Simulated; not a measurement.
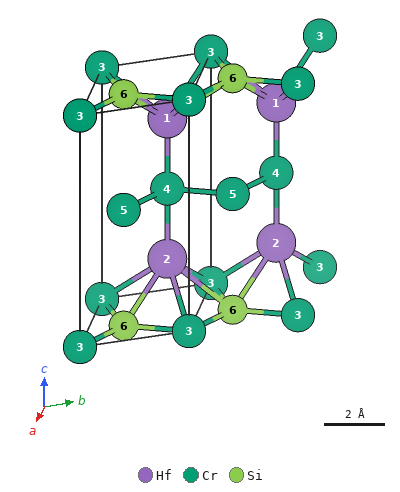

Fig. 1: The input geometry (ball-and-stick view of the cell of the calculation, repeated 1 × 2 × 1, seen at an oblique angle; atoms are numbered from 1 in the order of the input).

## Single-point calculation of Hf$_{2}$Cr$_{3}$Si

- system: Hf$_{2}$Cr$_{3}$Si (P-6m2, 6 atoms in the cell)
- method: DFT, PBE, plane waves, PAW, spin-polarised

The structure was made by a generator, so it may or may not be a known phase. Figures and captions count atoms from 1; the log counts them from 0 in places.

### Input
```yaml
crystal:
  lattice:
    - [3.9061802273, 0.0, 0.0]
    - [-1.9530901136, 3.3828513086, 0.0]
    - [0.0, 0.0, 8.6657463053]
  atoms:
    - { symbol: Hf, position: [0.3333333333, 0.6666666667, 0.8030940563] }
    - { symbol: Hf, position: [0.3333333333, 0.6666666667, 0.1969059437] }
    - { symbol: Cr, position: [0.0, 0.0, 0.0], spin: -0.4 }
    - { symbol: Cr, position: [0.3333333333, 0.6666666667, 0.5], spin: -1.95 }
    - { symbol: Cr, position: [0.6666666667, 0.3333333333, 0.5], spin: 2.34 }
    - { symbol: Si, position: [0.6666666667, 0.3333333333, 0.0] }
basis:
  ecutwfc: 420
kpoints:
  mp_grid: { grid: [4, 4, 2] }
hamiltonian:
  xc: pbe
scf:
  occupations: { method: methfessel_paxton, width: 0.1 }
  mixing: { preconditioner: local_kerker }
output:
  forces: true
  eigenvalues: true
  stress: true
magnetization:
  spin_polarized: true
```

Machine: 4 threads of Intel Xeon @ 2.50GHz (Skylake/Cascade Lake), 189 GiB of memory available, shared host.

Run as:
```bash
dft run input.yaml --threads 4 --pin off --max-ram 8192MiB --backend cpu --events-out ev --progress --plain --runs-dir out
```

### Output
```
Engine: dft, x86_64-unknown-linux-gnu
Pseudopotentials: kind: paw
Pseudopotential: Hf, paw, valence charge 26, recommended cutoff 420 eV (normal), Hf.paw
Pseudopotential: Cr, paw, valence charge 14, recommended cutoff 420 eV (normal), Cr.paw
Pseudopotential: Si, paw, valence charge 4, recommended cutoff 420 eV (normal), Si.paw
Functional definition: PBE
  parameter kappa = 0.804
  parameter beta = 0.06672455060314922
  exchange = pbe_x(kappa = kappa, mu = beta*pi^2/3)
  correlation = pbe_c(beta = beta)
Crystal: 6 atoms, lattice volume = 114.509 Å³
Basis set: ecut = 420 eV, 2285 PW (Γ), exchange–correlation on 54×54×120 points (8 copies of the dense FFT grid, shifted against one another)
Bands: 62, of which v1, the nominal top of the filled ones, is band 49 counted from 1 (48 counted from 0)
Symmetry: 12 space group operations
Space group: P-6m2 (ITA 187), of the structure as read, at distance tolerance 4.9e-5 Å
Magnetic group: BNS 187.209 (UNI 1439), of the structure as read, at distance tolerance 4.9e-5 Å
k-points: 8 of 32 (time reversal used)
Non-local potential: Hf, projectors of the file, l = 0: 3, l = 1: 2, l = 2: 2, l = 3: 3
Non-local potential: Cr, projectors of the file, l = 0: 3, l = 1: 2, l = 2: 3, l = 3: 1
Non-local potential: Si, projectors of the file, l = 0: 2, l = 1: 2, l = 2: 2
PAW form: soft (Blöchl's): semilocal exchange-correlation on the pseudo side does not see the compensation charge
PAW one-centre angular grid: Hf, 590 points (default); XC on 64 Gauss nodes
PAW one-centre angular grid: Cr, 590 points (default); XC on 64 Gauss nodes
PAW one-centre angular grid: Si, 110 points (default); XC on 64 Gauss nodes
Initial density: superposition of atomic densities (chi_scale 0.1, normalization cell)
Starting moments: Σ|m| = 4.69 μB on 3 of 6 sites
Initial wavefunctions: pseudopotential atomic-orbital guess
Functional: x = pbe(κ = 0.804, μ = 0.2195149727645171), c = pbe(β = 0.06672455060314922)
spin=Collinear: local-Kerker preconditioning applied to the charge; magnetization (m = ρ↑ − ρ↓) channel mixes plain (no charge-response kernel on spin).
SCF iter   1: F=—  HF=-42213.158993 eV  |F-HF|=—  |Δ(HF+E_count)|=         —  Δρ=5.78e-2 (↑5.49e-2 ↓5.78e-2)  dr2=2.09e1  dr2_m=5.76e-2  M=0.310 μB ∫|m|=4.035 μB  β_m=0.30  ethr=3.10e-3  ⟨swp⟩=5.3  Hψ=3281  notcnv=0
Mixer restart at iter 1: flushing history
SCF iter   2: F=—  HF=-42208.926236 eV  |F-HF|=—  |Δ(HF+E_count)|=    4.23e0  Δρ=2.59e-2 (↑2.32e-2 ↓2.59e-2)  dr2=3.00e0  dr2_m=1.66e-2  M=0.308 μB ∫|m|=4.170 μB  β_m=0.37  ethr=3.10e-3  ⟨swp⟩=3.0  Hψ=2085  notcnv=0  defer=75
SCF iter   3: F=—  HF=-42208.035924 eV  |F-HF|=—  |Δ(HF+E_count)|=   8.90e-1  Δρ=1.25e-2 (↑1.22e-2 ↓1.25e-2)  dr2=7.44e-1  dr2_m=1.50e-2  M=0.385 μB ∫|m|=4.246 μB  β_m=0.51  ethr=3.06e-3  ⟨swp⟩=2.1  Hψ=1452  notcnv=0  defer=86
SCF iter   4: F=—  HF=-42208.036231 eV  |F-HF|=—  |Δ(HF+E_count)|=   3.06e-4  Δρ=6.74e-3 (↑6.32e-3 ↓6.74e-3)  dr2=1.94e-1  dr2_m=1.06e-2  M=0.451 μB ∫|m|=4.295 μB  β_m=0.59  ethr=7.60e-4  ⟨swp⟩=2.3  Hψ=1350  notcnv=0  defer=86
SCF iter   5: F=—  HF=-42208.077792 eV  |F-HF|=—  |Δ(HF+E_count)|=         —  Δρ=1.00e-2 (↑1.00e-2 ↓8.33e-3)  dr2=3.11e-2  dr2_m=8.45e-2  M=0.579 μB ∫|m|=4.575 μB  β_m=0.59  ethr=1.98e-4  ⟨swp⟩=2.2  Hψ=1795  notcnv=0  defer=75
Mixer restart at iter 5: flushing history
SCF iter   6: F=—  HF=-42208.067374 eV  |F-HF|=—  |Δ(HF+E_count)|=   1.04e-2  Δρ=4.81e-3 (↑4.81e-3 ↓4.75e-3)  dr2=3.21e-3  dr2_m=2.33e-2  M=0.595 μB ∫|m|=4.582 μB  β_m=0.79  ethr=3.17e-5  ⟨swp⟩=2.0  Hψ=1368  notcnv=0  defer=75
SCF iter   7: F=—  HF=-42208.071233 eV  |F-HF|=—  |Δ(HF+E_count)|=   3.86e-3  Δρ=3.35e-3 (↑3.35e-3 ↓2.78e-3)  dr2=4.66e-2  dr2_m=5.92e-3  M=0.613 μB ∫|m|=4.639 μB  β_m=0.69  ethr=3.27e-6  ⟨swp⟩=2.2  Hψ=1914  notcnv=0  defer=75
SCF iter   8: F=—  HF=-42208.066809 eV  |F-HF|=—  |Δ(HF+E_count)|=   4.42e-3  Δρ=1.17e-3 (↑1.17e-3 ↓5.82e-4)  dr2=5.74e-3  dr2_m=5.06e-4  M=0.624 μB ∫|m|=4.626 μB  β_m=0.68  ethr=3.27e-6  ⟨swp⟩=2.0  Hψ=1992  notcnv=0  defer=76
SCF iter   9: F=—  HF=-42208.066660 eV  |F-HF|=—  |Δ(HF+E_count)|=   1.49e-4  Δρ=7.12e-4 (↑4.00e-4 ↓7.12e-4)  dr2=9.27e-4  dr2_m=2.09e-4  M=0.629 μB ∫|m|=4.623 μB  β_m=0.80  ethr=3.27e-6  ⟨swp⟩=2.0  Hψ=1715  notcnv=0  defer=76
SCF iter  10: F=—  HF=-42208.066606 eV  |F-HF|=—  |Δ(HF+E_count)|=   5.40e-5  Δρ=4.20e-4 (↑4.20e-4 ↓2.57e-4)  dr2=4.41e-4  dr2_m=4.84e-5  M=0.636 μB ∫|m|=4.621 μB  β_m=0.88  ethr=9.46e-7  ⟨swp⟩=2.0  Hψ=1683  notcnv=0  defer=76
SCF iter  11: F=—  HF=-42208.054848 eV  |F-HF|=—  |Δ(HF+E_count)|=         —  Δρ=6.67e-4 (↑6.35e-4 ↓6.67e-4)  dr2=3.33e-3  dr2_m=1.02e-4  M=0.591 μB ∫|m|=4.618 μB  β_m=0.88  ethr=4.50e-7  ⟨swp⟩=2.0  Hψ=1190  notcnv=0  defer=76
Mixer restart at iter 11: flushing history
iteration 11: the input's own smearing fills from here on; a Gaussian of 0.1 eV has filled iterations ahead of it
SCF iter  12: F=—  HF=-42208.060831 eV  |F-HF|=—  |Δ(HF+E_count)|=   5.98e-3  S|Δr|=    0.00e0  Δρ=4.31e-3 (↑3.96e-3 ↓4.31e-3)  dr2=1.79e-1  dr2_m=2.18e-4  M=0.639 μB ∫|m|=4.614 μB  β_m=0.24  ethr=4.50e-7  ⟨swp⟩=3.0  Hψ=1853  notcnv=0  defer=76  recentre
SCF iter  13: F=—  HF=-42208.054821 eV  |F-HF|=—  |Δ(HF+E_count)|=   6.01e-3  S|Δr|=    0.00e0  Δρ=5.15e-4 (↑5.15e-4 ↓4.91e-4)  dr2=2.06e-3  dr2_m=6.19e-5  M=0.591 μB ∫|m|=4.617 μB  β_m=0.35  ethr=4.50e-7  ⟨swp⟩=3.0  Hψ=1833  notcnv=0  defer=76
SCF iter  14: F=—  HF=-42208.054809 eV  |F-HF|=—  |Δ(HF+E_count)|=   1.25e-5  S|Δr|=    0.00e0  Δρ=2.30e-4 (↑2.22e-4 ↓2.30e-4)  dr2=2.01e-4  dr2_m=2.12e-5  M=0.592 μB ∫|m|=4.617 μB  β_m=0.38  ethr=4.50e-7  ⟨swp⟩=1.7  Hψ=1055  notcnv=0  defer=76
SCF iter  15: F=—  HF=-42208.054849 eV  |F-HF|=—  |Δ(HF+E_count)|=   4.03e-5  S|Δr|=    0.00e0  Δρ=2.37e-4 (↑2.09e-4 ↓2.37e-4)  dr2=2.68e-4  dr2_m=5.00e-6  M=0.591 μB ∫|m|=4.617 μB  β_m=0.28  ethr=2.06e-7  ⟨swp⟩=2.0  Hψ=1118  notcnv=0  defer=76
SCF iter  16: F=—  HF=-42208.054842 eV  |F-HF|=—  |Δ(HF+E_count)|=   7.41e-6  S|Δr|=    0.00e0  Δρ=8.96e-5 (↑8.96e-5 ↓6.00e-5)  dr2=6.87e-6  dr2_m=4.83e-6  M=0.591 μB ∫|m|=4.617 μB  β_m=0.37  ethr=2.06e-7  ⟨swp⟩=2.0  Hψ=1041  notcnv=0  defer=76
SCF iter  17: F=—  HF=-42208.054749 eV  |F-HF|=—  |Δ(HF+E_count)|=   9.30e-5  S|Δr|=    0.00e0  Δρ=6.83e-5 (↑6.83e-5 ↓4.01e-5)  dr2=3.64e-6  dr2_m=2.83e-6  M=0.590 μB ∫|m|=4.617 μB  β_m=0.28  ethr=7.01e-9  ⟨swp⟩=2.4  Hψ=1548  notcnv=0  defer=76
SCF iter  18: F=—  HF=-42208.054754 eV  |F-HF|=—  |Δ(HF+E_count)|=   4.93e-6  S|Δr|=    0.00e0  Δρ=3.46e-5 (↑2.93e-5 ↓3.46e-5)  dr2=3.78e-7  dr2_m=1.01e-6  M=0.591 μB ∫|m|=4.616 μB  β_m=0.44  ethr=3.71e-9  ⟨swp⟩=2.1  Hψ=1318  notcnv=0  defer=76
SCF iter  19: F=—  HF=-42208.054756 eV  |F-HF|=—  |Δ(HF+E_count)|=   2.02e-6  S|Δr|=    0.00e0  Δρ=2.05e-5 (↑1.68e-5 ↓2.05e-5)  dr2=6.45e-7  dr2_m=3.07e-7  M=0.590 μB ∫|m|=4.615 μB  β_m=0.72  ethr=3.85e-10  ⟨swp⟩=3.0  Hψ=1915  notcnv=0  defer=76
SCF iter  20: F=—  HF=-42208.054756 eV  |F-HF|=—  |Δ(HF+E_count)|=   2.94e-7  S|Δr|=    0.00e0  Δρ=1.69e-5 (↑1.54e-5 ↓1.69e-5)  dr2=8.94e-7  dr2_m=1.51e-7  M=0.591 μB ∫|m|=4.614 μB  β_m=0.70  ethr=3.85e-10  ⟨swp⟩=2.0  Hψ=1673  notcnv=0  defer=76
SCF iter  21: F=—  HF=-42208.054756 eV  |F-HF|=—  |Δ(HF+E_count)|=   2.50e-7  S|Δr|=    0.00e0  Δρ=1.20e-5 (↑7.41e-6 ↓1.20e-5)  dr2=3.57e-7  dr2_m=8.87e-8  M=0.591 μB ∫|m|=4.614 μB  β_m=0.78  ethr=3.85e-10  ⟨swp⟩=2.0  Hψ=1575  notcnv=0  defer=76
SCF iter  22: F=—  HF=-42208.054756 eV  |F-HF|=—  |Δ(HF+E_count)|=   1.58e-7  S|Δr|=    0.00e0  Δρ=1.29e-5 (↑1.29e-5 ↓4.37e-6)  dr2=6.90e-7  dr2_m=6.99e-8  M=0.591 μB ∫|m|=4.613 μB  β_m=0.89  ethr=3.64e-10  ⟨swp⟩=2.0  Hψ=1152  notcnv=0  defer=76
SCF iter  23: F=—  HF=-42208.054757 eV  |F-HF|=—  |Δ(HF+E_count)|=   2.38e-7  S|Δr|=    0.00e0  Δρ=2.59e-5 (↑1.73e-5 ↓2.59e-5)  dr2=2.48e-6  dr2_m=6.45e-8  M=0.592 μB ∫|m|=4.613 μB  β_m=0.66  ethr=3.64e-10  ⟨swp⟩=2.0  Hψ=1564  notcnv=0  defer=76  recentre
SCF iter  24: F=—  HF=-42208.054757 eV  |F-HF|=—  |Δ(HF+E_count)|=   3.31e-8  S|Δr|=    0.00e0  Δρ=1.40e-5 (↑1.39e-5 ↓1.40e-5)  dr2=9.52e-7  dr2_m=4.97e-8  M=0.592 μB ∫|m|=4.613 μB  β_m=0.51  ethr=3.64e-10  ⟨swp⟩=2.0  Hψ=1570  notcnv=0  defer=76
SCF iter  25: F=—  HF=-42208.054757 eV  |F-HF|=—  |Δ(HF+E_count)|=   7.99e-8  S|Δr|=    0.00e0  Δρ=1.66e-5 (↑1.66e-5 ↓5.36e-6)  dr2=7.46e-7  dr2_m=4.15e-8  M=0.592 μB ∫|m|=4.612 μB  β_m=0.44  ethr=3.64e-10  ⟨swp⟩=2.0  Hψ=1538  notcnv=0  defer=76
SCF iter  26: F=—  HF=-42208.054757 eV  |F-HF|=—  |Δ(HF+E_count)|=   5.31e-9  S|Δr|=    0.00e0  Δρ=7.67e-6 (↑7.67e-6 ↓3.22e-6)  dr2=8.67e-8  dr2_m=2.59e-8  M=0.592 μB ∫|m|=4.612 μB  β_m=0.55  ethr=1.02e-10  ⟨swp⟩=9.1  Hψ=4192  notcnv=0
SCF iter  27: F=-42208.054757 eV  HF=-42208.054757 eV  |F-HF|=1.96e-8  |Δ(HF+E_count)|=   3.01e-8  S|Δr|=    0.00e0  Δρ=6.39e-6 (↑6.39e-6 ↓3.29e-6)  dr2=2.78e-8  dr2_m=2.22e-8  M=0.593 μB ∫|m|=4.611 μB  ethr=8.85e-11  ⟨swp⟩=3.9  Hψ=2787  notcnv=0
SCF 1 converged in 27 iterations: F = -42208.054757 eV  dr2 = 2.78e-8
  greatest PAW one-centre occupation: 1.000 electrons in one spin orbital (limit 2), on the Cr atom at site 2 (counted from 0), in its partial waves of l = 0
```

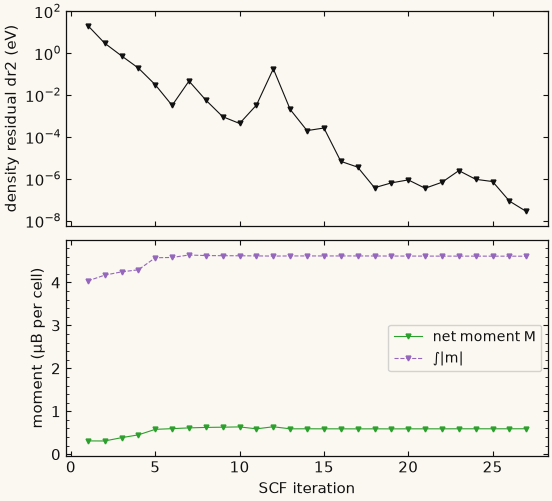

Fig. 2: Convergence of the self-consistent field: density residual dr2 and magnetic moment against the SCF iteration. The residual falls unevenly and jumps up by a factor of two or more 4 times on the way down. The net moment goes from 0.3 to 0.6 μB per cell.

```
this state was not tested for a lower state beside it, because cold or Methfessel-Paxton smearing, or corrected tetrahedra, fill the levels in a way that the test cannot read (fill_not_monotonic; see scf.lower_state_search)
SCF converged after 27 iterations
Magnetization: 0.5927 μB (49.2964 up, 48.7036 down)
Absolute magnetization: 4.6126 μB (∫|ρ↑−ρ↓|, with the PAW one-centre terms)
Spin contamination: 1.4954 ħ² per cell (⟨S²⟩ above its minimum at these occupations)
Per-site moments (μB) at R_I (Å): [(0.010993708102352626, 1.0834461818977974), (0.010993708102352626, 1.0834461818977978), (-0.003125099355359075, 0.9302841098653125), (-1.7337616966957285, 0.9302841098653125), (2.089972124738447, 0.9302841098653125), (0.0033061726865711892, 0.9302841098653125)]
Free energy (F): -42208.054757 eV
Harris-Foulkes:  -42208.054757 eV  (|F-HF|=1.96e-8)
Internal energy: -42208.056111 eV  (E = F + TS)
E sigma→0 (E₀):  -42208.055095 eV
Entropy (-TS):   0.001355 eV (0.226 meV/atom)
Fermi energy:    14.104616 eV
--- Per-component energies (eV) ---
  E_band       = -828.131479
  E_kinetic    = 1919.216002
  E_local      = -17181.267507  (includes V_loc(G=0)·N_el)
  E_nonlocal   = -2212.372836
  E_hartree    = 7823.053137
  E_xc         = -1070.347437
  E_vxc        = -1108.249278  (∫ρ·V_xc dr)
  E_paw        = -17963.098343  (= ΣΔE_a)
  E_vpaw       = 2108.441296  (= ΣTr[D̂ρ^β])
  E_aug_tail   = 0.001133  (compensation charges beyond the density's cutoff)
  E_ewald      = -13523.240261
  E_smearing   = 0.001355  (= −TS)
  E_closure    = 0.000000  (closes the sum)
  Σ components = -42208.054757   (vs F -42208.054757, Δ=0.00e0)
--- Forces (eV/Å), atoms counted from 1 ---
  atom   1  Hf     0.00000000     0.00000000    -0.05533762
  atom   2  Hf     0.00000000     0.00000000     0.05533762
  atom   3  Cr    -0.00000000    -0.00000000     0.00000000
  atom   4  Cr    -0.00000000     0.00000000     0.00000000
  atom   5  Cr    -0.00000000    -0.00000000     0.00000000
  atom   6  Si     0.00000000    -0.00000000     0.00000000
  max |Σ_I F_I| component: 4.98e-16 eV/Å
--- Stress (GPa, compression-positive) ---
       -0.916013      -0.000000       0.000000
       -0.000000      -0.916013       0.000000
        0.000000       0.000000      -0.029058
  P = ⅓ Tr σ = -0.6204 GPa (-6.204 kbar)
--- Band table (eV; the first three rows and the last of 16) ---
  k-point 0 ↑: bands = ["-58.0024", "-56.7329", "-55.6044", "-48.0208", "-48.0176", "-29.4408", "-29.4288", "-29.4288", "-28.2248", "-28.2248", "-28.0066", "-27.0947", "-26.9688", "-26.9688", "-16.7290", "-16.6381", "-16.6381", "-16.6286", "-16.6286", "-16.5928", "1.9778", "1.9832", "2.0016", "2.0018", "2.0072", "2.0072", "2.0113", "2.0113", "2.0173", "2.0217", "2.0217", "2.0303", "2.0303", "2.0313", "4.4549", "9.2394", "9.4415", "10.7952", "10.7952", "11.7878", "12.5307", "12.6586", "12.6586", "13.1160", "13.1160", "13.2547", "13.2547", "14.0926", "14.3189", "14.3189", "14.8447", "15.0698", "15.0698", "15.2518", "15.2518", "16.7210", "16.7210", "16.7444", "16.9502", "16.9502", "17.5549", "18.1902"]
  k-point 1 ↑: bands = ["-58.0024", "-56.7329", "-55.6044", "-48.0211", "-48.0173", "-29.4408", "-29.4288", "-29.4288", "-28.2248", "-28.2248", "-28.0065", "-27.0947", "-26.9688", "-26.9688", "-16.7114", "-16.6385", "-16.6385", "-16.6283", "-16.6283", "-16.6108", "1.9783", "1.9829", "2.0016", "2.0018", "2.0071", "2.0071", "2.0113", "2.0113", "2.0196", "2.0211", "2.0211", "2.0286", "2.0310", "2.0310", "4.4818", "8.5307", "10.7170", "10.7900", "10.7900", "11.3586", "12.7183", "12.7805", "12.7805", "13.0083", "13.0083", "13.0968", "13.0968", "13.4999", "14.7365", "14.7365", "14.8383", "14.8383", "14.8888", "15.5171", "15.5171", "15.9336", "16.1965", "16.1965", "17.4849", "17.4849", "17.6097", "17.6097"]
  k-point 2 ↑: bands = ["-57.9976", "-56.7326", "-55.6108", "-48.0200", "-48.0166", "-29.4430", "-29.4380", "-29.3998", "-28.2301", "-28.2261", "-28.0068", "-27.0978", "-26.9997", "-26.9513", "-16.7211", "-16.6739", "-16.6605", "-16.6459", "-16.6376", "-16.5906", "1.9835", "1.9876", "1.9962", "1.9966", "2.0047", "2.0095", "2.0116", "2.0137", "2.0192", "2.0204", "2.0217", "2.0280", "2.0300", "2.0332", "5.1348", "9.5733", "9.9282", "10.6668", "11.3042", "12.2427", "12.4425", "12.5389", "12.5695", "12.6715", "12.8525", "12.9471", "13.2964", "13.6149", "13.9409", "14.4244", "14.5444", "14.8379", "15.5009", "15.6468", "15.6481", "16.2893", "16.4155", "16.7676", "16.8707", "16.9163", "17.1450", "18.3679"]
  k-point 7 ↓: bands = ["-57.5604", "-56.7336", "-55.6261", "-48.0114", "-48.0073", "-29.1567", "-29.0310", "-28.8974", "-28.2381", "-28.2337", "-28.0031", "-27.0571", "-27.0095", "-26.9228", "-16.6932", "-16.6774", "-16.6722", "-16.6644", "-16.6536", "-16.5821", "1.9898", "1.9910", "1.9912", "1.9920", "2.0036", "2.0107", "2.0130", "2.0151", "2.0201", "2.0225", "2.0292", "2.0307", "2.0326", "2.0357", "6.0560", "9.4900", "10.6602", "10.7826", "11.5093", "12.0336", "12.0731", "12.4582", "12.7091", "12.8995", "13.0876", "13.2969", "13.6293", "13.9525", "14.0048", "14.2380", "14.3474", "14.5684", "15.2964", "15.8662", "16.1033", "16.3084", "16.6510", "16.6928", "17.0753", "17.7194", "17.7912", "17.9489"]
```

### Results in brief

| quantity | value |
| --- | --- |
| outcome | converged |
| space group (tolerance 0.01 Å) | P-6m2 (187) |
| electrons treated | 98 |
| free energy | −42208.0548 eV |
| Fermi energy | 14.105 eV |
| gap on the k-point mesh | none (metallic) |
| net moment of the cell | 0.59 μB |
| integrated absolute moment | 4.61 μB |
| pressure | −0.62 GPa |
| largest force (length of the vector) | 0.055 eV/Å |
| wall time | 19 s (CPU time 59 s) |
| peak memory | 0.55 GiB |

### Remarks

Settings chosen away from the usual ones: kpoints.mp_grid.grid set to [4, 4, 2] (from [12, 12, 6]); scf.occupations.method set to methfessel_paxton (from gaussian); scf.mixing.preconditioner set to local_kerker. These settings are looser than, or depart from, a standard set-up, so the numbers are not reference values for this system. Warnings of the run: the state was not tested for a lower one. Spin–orbit coupling is left out, which matters for Hf.
